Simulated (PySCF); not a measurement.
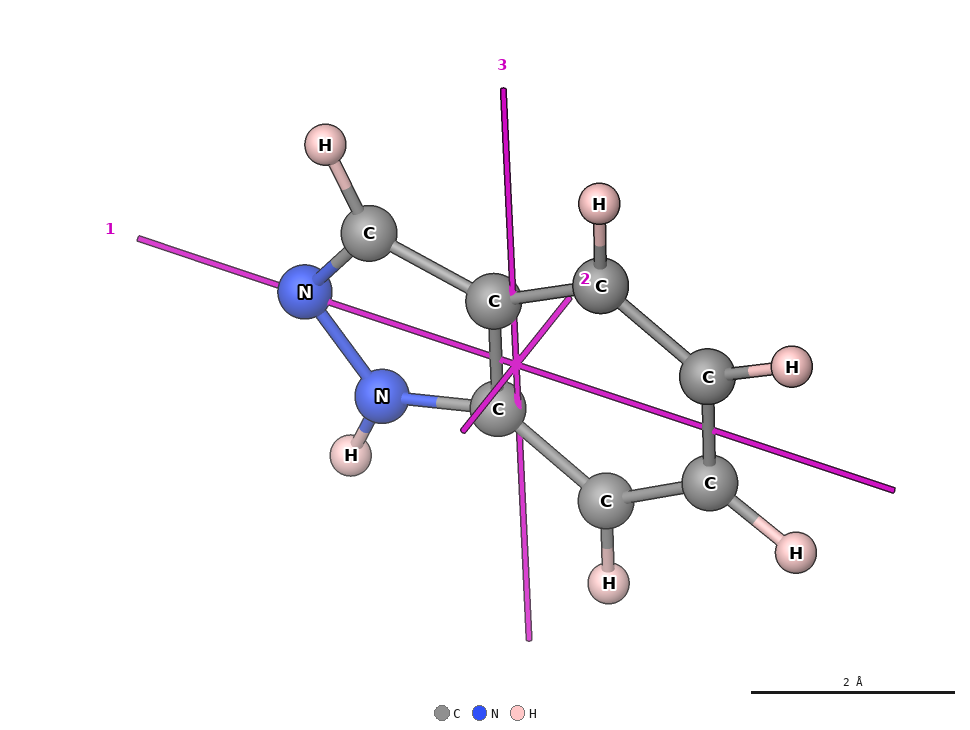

The three principal axes of inertia are drawn and numbered. Depth is shown by fading: the farther an atom, the more it takes the colour of the background. Computed geometry: PBE0-D3(BJ)/def2-SVP optimisation. No frequency run is at hand to confirm it as a minimum. Masses are those of the most abundant isotopes; constants are for the rigid equilibrium geometry.

> Which line is the a axis (least moment of inertia), which b and which c?

a is line 1, b is line 3, c is line 2; the moments are 126, 309, 435 u Å².

> Classify the rotor and give the rotational constants (MHz).

An asymmetric top (Cs): A = 3996, B = 1637, C = 1162 MHz. Ray's parameter κ is −0.66, nearer the prolate limit.

The PBE0-D3(BJ)/def2-SVP geometry optimisation behind this (15 atoms in its input) took 1.9 min of wall time on one thread (processor not recorded).
